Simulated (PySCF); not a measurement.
## Saddle-point search, with input and output: CH6OSSi

The run: saddle-point search of CH6OSSi. Method and program: PBE0-D3(BJ)/def2-SVP saddle search from the GFN2-xTB point and Hessian, gas phase (PySCF 2.14.0).

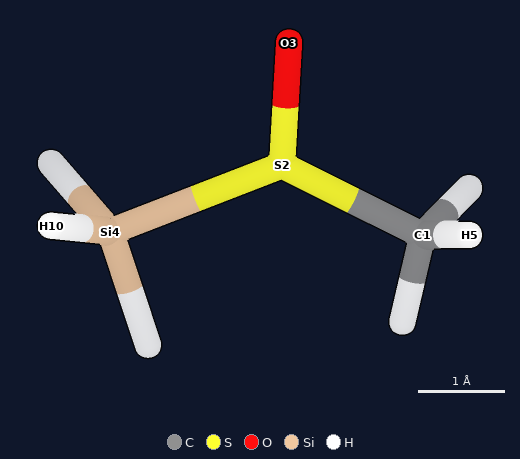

Figure 1. The starting structure (stick view, seen at a tilt; atoms are numbered from 1 in the order of the input).

Input
```
{"job": {"xc": "PBE0", "basis": "def2-SVP", "kind": "refine"}, "charge": 0, "multiplicity": 1}
C      1.756420    -0.397697     0.001955
S      0.193585     0.573766     0.174292
O      0.390869     2.003440     0.589418
Si    -1.860126    -0.021962    -0.126834
H      2.260521    -0.414061     0.961903
H      2.375243     0.075465    -0.752376
H      1.442591    -1.387759    -0.301755
H     -1.531528    -1.387418    -0.491374
H     -2.439093     0.805016    -1.183533
H     -2.588482     0.151209     1.128304
```

The first line tells a small driver script what to run in PySCF; the rest is the geometry in Å.

Run as:
```bash
OMP_NUM_THREADS=1 python <driver script> task.json out
```

The program's output
```
step      E/eV     max force
  0    -21872.94282   1.5558
  1    -21873.15794   0.5894
  2    -21873.20075   0.1813
  3    -21873.21216   0.1588
  4    -21873.21713   0.1439
  5    -21873.21823   0.0681
  6    -21873.21835   0.0212
  7    -21873.21786   0.0608
  8    -21873.21836   0.0433
  9    -21873.21841   0.0208
 10    -21873.21793   0.0394
 11    -21873.21842   0.0087
```

Trajectory as extended XYZ (Å, eV, eV/Å), 10 of the 12 frames kept, from step=0 to step=11
```
10
Properties=species:S:1:pos:R:3:forces:R:3 step=0 energy=-21872.94282
C     1.7564   -0.3977    0.0020   -1.4590   0.2380  -0.0230
S     0.1936    0.5738    0.1743    0.2520  -0.6730  -0.1750
O     0.3909    2.0034    0.5894    0.2670   1.3250   0.3910
Si   -1.8601   -0.0220   -0.1268    1.5470   0.1010   0.1310
H     2.2605   -0.4141    0.9619    0.1210   0.0330   0.4770
H     2.3752    0.0755   -0.7524    0.1750   0.2760  -0.3710
H     1.4426   -1.3878   -0.3018    0.0550  -0.6270  -0.1750
H    -1.5315   -1.3874   -0.4914   -0.3330  -0.8750  -0.2690
H    -2.4391    0.8050   -1.1835   -0.2860   0.2140  -0.3910
H    -2.5885    0.1512    1.1283   -0.3380  -0.0120   0.4060
10
Properties=species:S:1:pos:R:3:forces:R:3 step=1 energy=-21873.15794
C     1.7034   -0.3900    0.0012   -0.5080   0.2950   0.0480
S     0.2159    0.6434    0.1956    0.2200  -0.3490  -0.0860
O     0.4438    2.0841    0.6158    0.1490   0.3860   0.1170
Si   -1.7839   -0.0413   -0.1278    0.5190   0.1140   0.0720
H     2.2325   -0.4190    0.9597   -0.0030   0.0040   0.1410
H     2.3437    0.0654   -0.7619    0.0130   0.0760  -0.1150
H     1.3960   -1.3926   -0.3009   -0.1020  -0.2270  -0.0700
H    -1.5719   -1.4485   -0.5146   -0.0520  -0.2990  -0.0890
H    -2.4150    0.7778   -1.1843   -0.1060   0.0550  -0.2020
H    -2.5646    0.1208    1.1173   -0.1300  -0.0550   0.1840
10
Properties=species:S:1:pos:R:3:forces:R:3 step=2 energy=-21873.20075
C     1.6634   -0.3814    0.0085   -0.1230   0.0260  -0.0860
S     0.2309    0.6881    0.2068    0.0370  -0.0300  -0.0130
O     0.5061    2.1287    0.6171    0.0620   0.0900   0.0260
Si   -1.7461   -0.0391   -0.1307    0.1250   0.0460   0.1230
H     2.2214   -0.3889    0.9546   -0.0170  -0.0150   0.0410
H     2.3000    0.0177   -0.7958   -0.0490  -0.0110   0.0240
H     1.3149   -1.3927   -0.2424   -0.0210   0.0070   0.0060
H    -1.5289   -1.4423   -0.5588    0.0540  -0.1330  -0.0490
H    -2.4068    0.7799   -1.1791   -0.0480   0.0230  -0.0710
H    -2.5549    0.0300    1.1196   -0.0180  -0.0030  -0.0020
10
Properties=species:S:1:pos:R:3:forces:R:3 step=4 energy=-21873.21713
C     1.6104   -0.3780    0.0037   -0.0400  -0.0180   0.1370
S     0.2394    0.7574    0.2236    0.0180   0.0140   0.0070
O     0.5784    2.1921    0.6124   -0.0110  -0.0690  -0.0160
Si   -1.7097   -0.0381   -0.1157   -0.0180   0.1350  -0.0450
H     2.1632   -0.4647    0.9510   -0.0330   0.0060  -0.0130
H     2.2744    0.0104   -0.7768    0.0470   0.0360  -0.1060
H     1.1982   -1.3535   -0.2868    0.0060   0.0020  -0.0150
H    -1.3904   -1.4293   -0.5282    0.0350  -0.0840  -0.0060
H    -2.4149    0.7110   -1.1977    0.0140  -0.0200   0.0310
H    -2.5491   -0.0073    1.1145   -0.0170  -0.0010   0.0260
10
Properties=species:S:1:pos:R:3:forces:R:3 step=5 energy=-21873.21823
C     1.6097   -0.3756   -0.0046    0.0210  -0.0150  -0.0630
S     0.2390    0.7542    0.2306   -0.0220   0.0020   0.0110
O     0.5767    2.1773    0.6549    0.0120  -0.0010  -0.0100
Si   -1.7092   -0.0348   -0.1165   -0.0170   0.0350  -0.0420
H     2.1596   -0.4732    0.9422    0.0040  -0.0030  -0.0050
H     2.2725    0.0236   -0.7879   -0.0300  -0.0120   0.0500
H     1.1993   -1.3474   -0.3137    0.0140   0.0290   0.0230
H    -1.3798   -1.4410   -0.4842   -0.0050  -0.0050  -0.0030
H    -2.4073    0.6814   -1.2257    0.0190  -0.0260   0.0270
H    -2.5607    0.0354    1.1049    0.0030  -0.0040   0.0120
10
Properties=species:S:1:pos:R:3:forces:R:3 step=6 energy=-21873.21835
C     1.6091   -0.3770   -0.0003    0.0040   0.0020  -0.0010
S     0.2385    0.7549    0.2253   -0.0010   0.0200   0.0070
O     0.5810    2.1826    0.6314    0.0000  -0.0160  -0.0070
Si   -1.7102   -0.0338   -0.1171   -0.0050  -0.0030   0.0170
H     2.1565   -0.4711    0.9482    0.0040   0.0020   0.0020
H     2.2731    0.0210   -0.7806    0.0030   0.0010   0.0010
H     1.2011   -1.3497   -0.3049   -0.0040  -0.0080   0.0000
H    -1.3822   -1.4362   -0.5006    0.0020  -0.0040  -0.0070
H    -2.4101    0.6965   -1.2118   -0.0070  -0.0020  -0.0060
H    -2.5566    0.0128    1.1104    0.0050   0.0080  -0.0060
10
Properties=species:S:1:pos:R:3:forces:R:3 step=7 energy=-21873.21786
C     1.6097   -0.3783    0.0050    0.0040   0.0020  -0.0380
S     0.2389    0.7552    0.2240   -0.0080  -0.0120  -0.0100
O     0.5812    2.1845    0.6220    0.0070   0.0140   0.0050
Si   -1.7103   -0.0339   -0.1179   -0.0030   0.0180  -0.0580
H     2.1624   -0.4560    0.9515    0.0040  -0.0020   0.0150
H     2.2706    0.0064   -0.7854   -0.0140  -0.0020   0.0120
H     1.1999   -1.3564   -0.2809    0.0040   0.0040   0.0040
H    -1.3813   -1.4276   -0.5327   -0.0020  -0.0040   0.0260
H    -2.4239    0.7069   -1.1998    0.0280  -0.0070   0.0230
H    -2.5471   -0.0008    1.1142   -0.0190  -0.0100   0.0210
10
Properties=species:S:1:pos:R:3:forces:R:3 step=9 energy=-21873.21841
C     1.6097   -0.3761   -0.0039    0.0010   0.0010  -0.0030
S     0.2383    0.7543    0.2268    0.0000   0.0020  -0.0010
O     0.5812    2.1780    0.6453    0.0010  -0.0010  -0.0050
Si   -1.7108   -0.0339   -0.1171   -0.0030  -0.0050   0.0200
H     2.1545   -0.4780    0.9453    0.0010   0.0000   0.0020
H     2.2764    0.0293   -0.7784   -0.0040  -0.0020   0.0020
H     1.2030   -1.3464   -0.3190    0.0000   0.0000   0.0030
H    -1.3833   -1.4409   -0.4853   -0.0010   0.0040  -0.0050
H    -2.4101    0.6819   -1.2220   -0.0030   0.0000  -0.0070
H    -2.5589    0.0317    1.1084    0.0080   0.0010  -0.0070
10
Properties=species:S:1:pos:R:3:forces:R:3 step=10 energy=-21873.21793
C     1.6109   -0.3788    0.0054   -0.0020   0.0070  -0.0170
S     0.2389    0.7544    0.2221    0.0010   0.0080  -0.0010
O     0.5796    2.1863    0.6144    0.0030  -0.0150  -0.0030
Si   -1.7107   -0.0339   -0.1201   -0.0180   0.0020   0.0350
H     2.1634   -0.4547    0.9526    0.0010   0.0000   0.0030
H     2.2712    0.0058   -0.7854   -0.0110  -0.0030   0.0100
H     1.2023   -1.3579   -0.2786    0.0010   0.0040   0.0010
H    -1.3836   -1.4296   -0.5294   -0.0010   0.0030  -0.0030
H    -2.4198    0.7194   -1.1937    0.0110  -0.0110  -0.0090
H    -2.5522   -0.0111    1.1127    0.0150   0.0030  -0.0170
10
Properties=species:S:1:pos:R:3:forces:R:3 step=11 energy=-21873.21842
C     1.6092   -0.3768   -0.0011   -0.0020   0.0040   0.0020
S     0.2381    0.7544    0.2267    0.0020   0.0020   0.0030
O     0.5817    2.1800    0.6383   -0.0010  -0.0020  -0.0040
Si   -1.7108   -0.0340   -0.1171    0.0070   0.0010  -0.0050
H     2.1594   -0.4668    0.9461    0.0020   0.0000   0.0040
H     2.2707    0.0198   -0.7841    0.0050   0.0010  -0.0050
H     1.2014   -1.3510   -0.3014   -0.0030  -0.0070  -0.0010
H    -1.3830   -1.4360   -0.5025    0.0010  -0.0030   0.0040
H    -2.4103    0.6928   -1.2146   -0.0070   0.0020  -0.0020
H    -2.5564    0.0176    1.1098   -0.0040   0.0010   0.0040
```

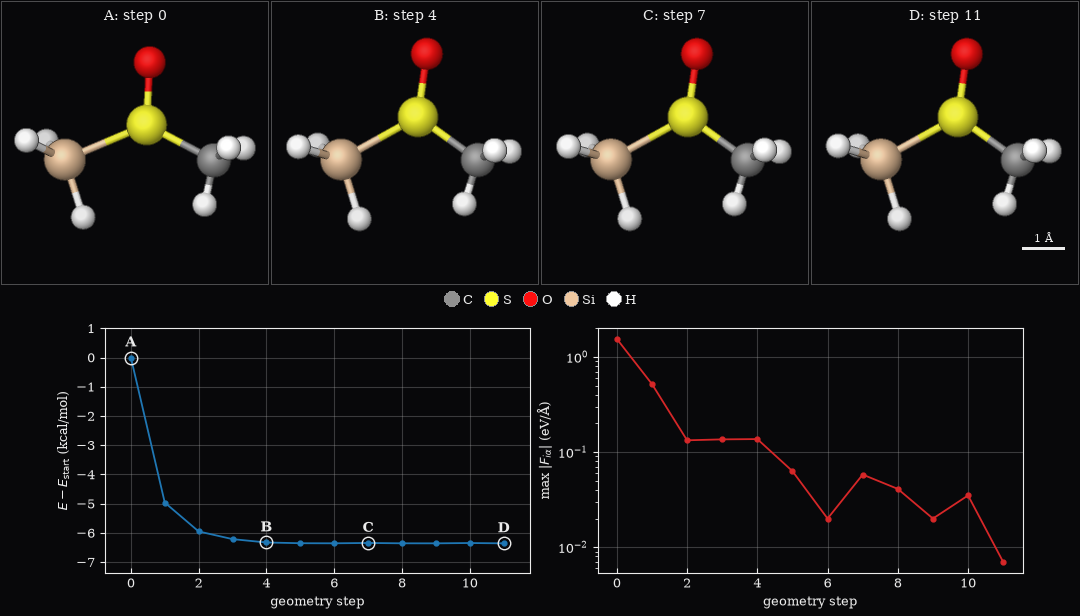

Figure 2. Frames of the saddle-point search (ball-and-stick view, seen at a tilt) above the curves, on which the letters mark them (steps are counted from 0).

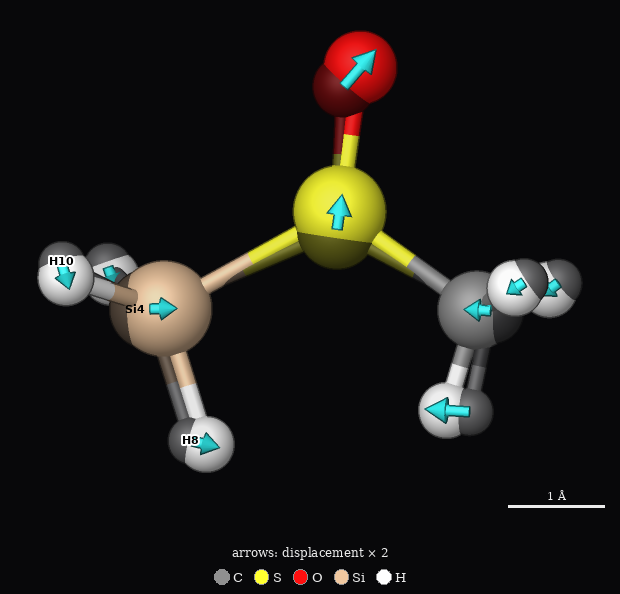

Figure 3. Start (faint) and end (solid) with the displacements as teal arrows, magnified 2 times (ball-and-stick view, seen at a tilt). The two geometries are laid on each other by the best rigid fit. Over 11 geometry steps the energy falls by 6.36 kcal/mol. Largest force component: 1.5 eV/Å at the start, 0.007 eV/Å at the end. The largest move after the best rigid fit is that of O3, 0.26 Å. By element the largest moves are O 0.26 Å, H 0.24 Å, S 0.19 Å, Si 0.15 Å, C 0.15 Å. Among the contacts that change: C1–S2 1.848 → 1.792 Å, Si4–H8 1.451 → 1.490 Å, Si4–H10 1.461 → 1.491 Å, S2–Si4 2.159 → 2.130 Å. Among the angles that change: C1–S2–Si4 130.3° → 116.5°, O3–S2–Si4 115.2° → 126.6°, S2–Si4–H8 94.5° → 100.9°. (Atoms are counted from 1 in the order of the input.)

Results in brief

```tsv
quantity	value
outcome	converged
total energy	−803.825958 hartree
hardware	1 CPU thread, shared host
wall time	47 s
peak memory	0.46 GiB
```

Hardware: one thread of Intel Xeon Platinum 8488C. The machine was shared with other jobs.
